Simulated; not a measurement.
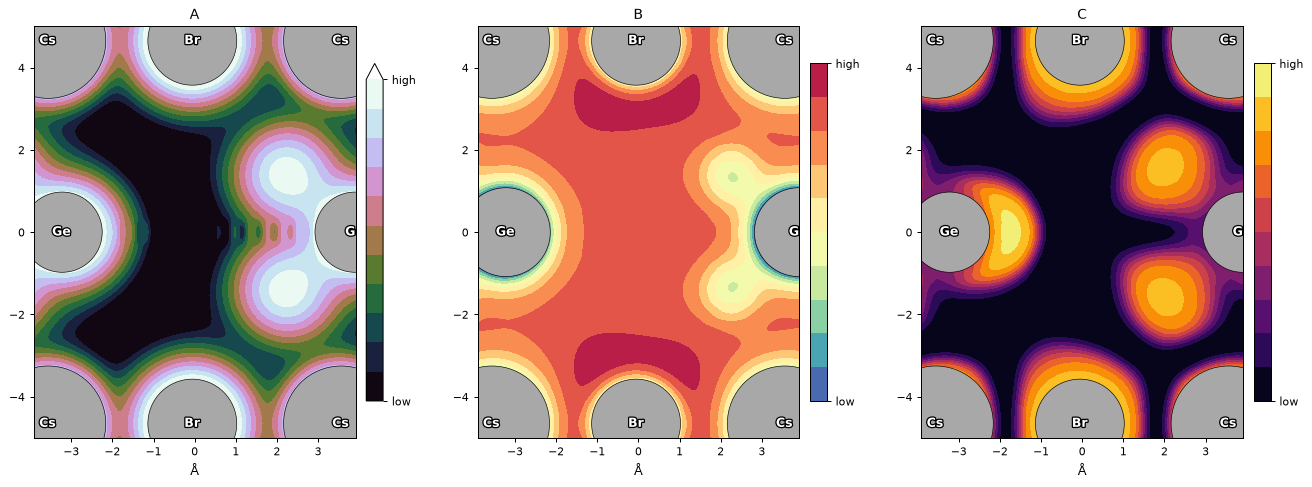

Cs2GeBr4: 3 fields on the (11̄0) plane of the conventional cell, with unlabelled colour scales. Grey discs cover the atomic cores.

Space group Pmm2 (the run itself found Pm); a cell that goes back to a database of computed crystals (as listed there, or changed since), not necessarily the ambient phase; started from the Al2ZnSe4-6 prototype, which need not be the ambient phase.

Theory: DFT, r2SCAN+rVV10, plane waves, PAW.

```
Cs Ge Br
1.0
     0.00000    5.76946    0.00000
     7.30035    0.00000    0.02199
     0.02161    0.00000   -7.12194
Cs Ge Br
2 1 4
Direct
  0.50000 0.50000 0.25869
  0.50000 0.99999 0.69540
  0.00000 0.50000 0.74295
  0.00000 0.74422 0.50957
  0.50000 0.00000 0.18737
  0.50000 0.50000 0.76308
  0.00000 0.25578 0.50958
```

### Match the panels to the quantities (electron localisation function, electrostatic potential energy of an electron and valence pseudo-density).

Panel A: valence pseudo-density. Panel B: electrostatic potential energy of an electron (low next to the atoms, rising into the space between them). Panel C: electron localisation function. From the grid: Cs–Br (3.50 Å): ρ at the midpoint is about 0.09 e/Å³; the ELF is about 0.05 at the midpoint; a largely ionic contact. Cs–Br (3.62 Å): ρ at the midpoint is about 0.07 e/Å³; the ELF is about 0.05 at the midpoint (a closed-shell, largely ionic contact).

Cost: the r2SCAN+rVV10 relaxation behind this (7 atoms in its input) took 2.6 min on 4 threads of Arm Neoverse V1, with a peak memory of 1.4 GiB. Launch command: `dft run input.yaml --threads 4 --pin off --max-ram 4608MiB --backend cpu --events-out ev --progress --plain --runs-dir out`. The host was shared with other jobs. The program was a development build.
